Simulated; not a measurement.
# CH₂NOSi: frequency calculation

System: CH₂NOSi, multiplicity 2, SMILES O=C=N[SiH2].
Method: HF/6-31G*, UHF.

The geometry was optimised with HF/6-31G*. Figures and captions count atoms from 1; the log counts them from 0 in places.

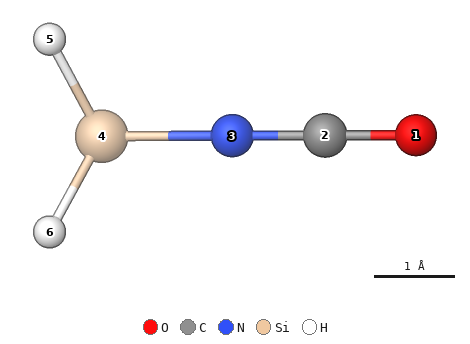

Fig. 1: The structure as given in the input (ball-and-stick view, seen on its broad side; atoms are numbered from 1 in the order of the input). Bond lengths as drawn: C–N 1.18 Å, C–O 1.15 Å, H–Si 1.47 Å and N–Si 1.72 Å.

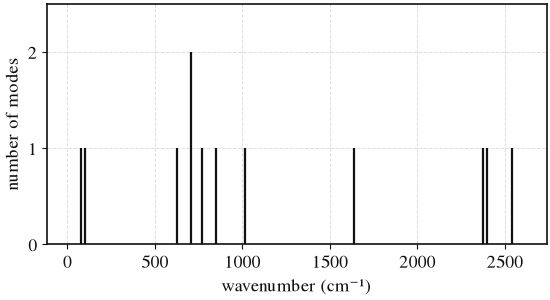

Fig. 2: Harmonic vibrational wavenumbers from the force constants; neighbouring modes closer than 11 cm⁻¹ are counted in one stick. 12 modes from 80 to 2543 cm⁻¹, none imaginary.

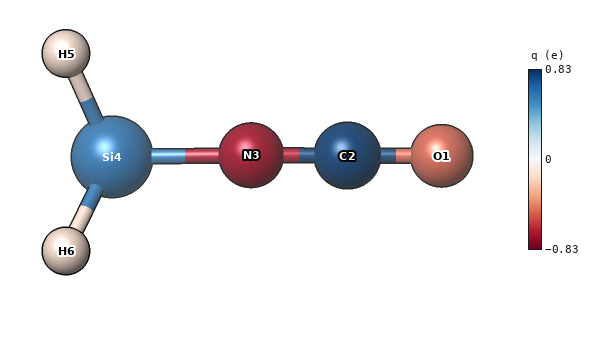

Fig. 3: Mulliken charges, as the colour of each atom (ball-and-stick view, seen on its broad side; atoms are numbered from 1 in the order of the input). By element: O −0.48, C +0.79, N −0.69, Si +0.62 and H −0.12 e.

The input that produced these results follows, with the program's output.

**Input**
```yaml
basis:
  gaussian:
    orbitals: "6-31G*"
crystal:
  periodic: [false, false, false]
  atoms:
    - {symbol: O, position_ang: [1.121875, -1.973002, 1.632610]}
    - {symbol: C, position_ang: [0.642068, -1.184622, 0.940289]}
    - {symbol: "N", position_ang: [0.159635, -0.368149, 0.238455]}
    - {symbol: Si, position_ang: [-0.692214, 0.605200, -0.888122]}
    - {symbol: H, position_ang: [0.270569, 1.228818, -1.811344]}
    - {symbol: H, position_ang: [-1.459933, 1.627855, -0.158087]}
total_charge: 0
magnetization:
  spin_polarized: true
  initial_magnetization: 1
hamiltonian:
  xc: hf
phonons:
  temperatures: {t_min: 298.15, t_max: 298.15, t_step: 1}
```

Launched with:
```bash
dft run input.yaml --threads 1 --pin off --max-ram 3480MiB --events-out events.jsonl --progress --plain --runs-dir runs
```

**Output**
```
Functional definition: HF
  name "HF"
  exchange = exact_x
  correlation = 0
694 factors; integrals over basis functions are off by at most 4.2e-4 eV
mean field evaluation 1: about -12439.9777 eV, gradient 2.4e1 eV
mean field evaluation 2: about -12440.0578 eV, gradient 2.5e1 eV
mean field evaluation 4: about -12442.6734 eV, gradient 2.6e0 eV
mean field evaluation 8: about -12442.7404 eV, gradient 1.5e-1 eV
mean field -12442.74085307 eV, -457.2622923576 hartree, gradient 5.1e-5 eV, S^2 0.754028; 0 other end points of the search recorded, 0 dependent functions left out
the calculation of the forces begins
reference -12442.74085307 eV, -457.2622923576 hartree; 19, 18 occupied and 49, 50 virtual orbitals, 694 factors
these checks for a lower state are left out or cut short: stability, starts, cluster_reference, orbital_swaps, neighbouring_geometries, increment
694 factors; integrals over basis functions are off by at most 4.2e-4 eV
mean field evaluation 16: about -12442.7408 eV, gradient 4.0e-4 eV
mean field -12442.74078218 eV, -457.2622897526 hartree, gradient 2.9e-6 eV, S^2 0.754035; 0 other end points of the search recorded, 0 dependent functions left out
[... from here on the field's lines of each further geometry are left out, up to the last ...]
the calculation of the forces begins
reference -12442.74083278 eV, -457.2622916121 hartree; 19, 18 occupied and 49, 50 virtual orbitals, 694 factors
these checks for a lower state are left out or cut short: stability, starts, cluster_reference, orbital_swaps, neighbouring_geometries, increment
694 factors; integrals over basis functions are off by at most 4.2e-4 eV
mean field -12442.74083053 eV, -457.2622915295 hartree, gradient 2.8e-6 eV, S^2 0.754030; 0 other end points of the search recorded, 0 dependent functions left out
the calculation of the forces begins
reference -12442.74083053 eV, -457.2622915295 hartree; 19, 18 occupied and 49, 50 virtual orbitals, 694 factors
Total energy: -12442.74085307 eV, -457.2622923576 hartree
Atom 0 at     1.121875    -1.973002     1.632610 Å, force     0.000847    -0.001083     0.001178 eV/Å
Atom 1 at     0.642068    -1.184622     0.940289 Å, force    -0.000846     0.000689    -0.001070 eV/Å
Atom 2 at     0.159635    -0.368149     0.238455 Å, force    -0.000486     0.001419    -0.000853 eV/Å
Atom 3 at    -0.692214     0.605200    -0.888122 Å, force     0.000116    -0.000984     0.000174 eV/Å
Atom 4 at     0.270569     1.228818    -1.811344 Å, force     0.000338    -0.000088     0.000121 eV/Å
Atom 5 at    -1.459933     1.627855    -0.158087 Å, force     0.000031     0.000046     0.000451 eV/Å
Dipole moment:    -0.252703     0.274975    -0.330847 e Å
Vibrations: 80.17 102.15 626.58 709.86 710.21 769.42 852.83 1015.32 1636.61 2376.84 2397.31 2543.19 cm⁻¹, zero-point energy 0.856761 eV
```

**Results in brief**

```json
{"quantity": "outcome", "value": "converged"}
{"quantity": "total energy", "value": "−457.262292 hartree"}
{"quantity": "basis functions", "value": "68"}
{"quantity": "largest force", "value": "0.002 eV/Å"}
{"quantity": "⟨S²⟩", "value": "0.754"}
{"quantity": "zero-point energy", "value": "0.031485 hartree"}
{"quantity": "dipole moment", "value": "2.40 D"}
{"quantity": "wavenumbers, lowest and highest", "value": "80 and 2543 cm⁻¹"}
{"quantity": "hardware", "value": "1 thread of Arm Neoverse V1, 24 GiB of memory available, shared host"}
{"quantity": "wall time", "value": "30 s"}
{"quantity": "peak memory", "value": "0.1 GiB"}
```
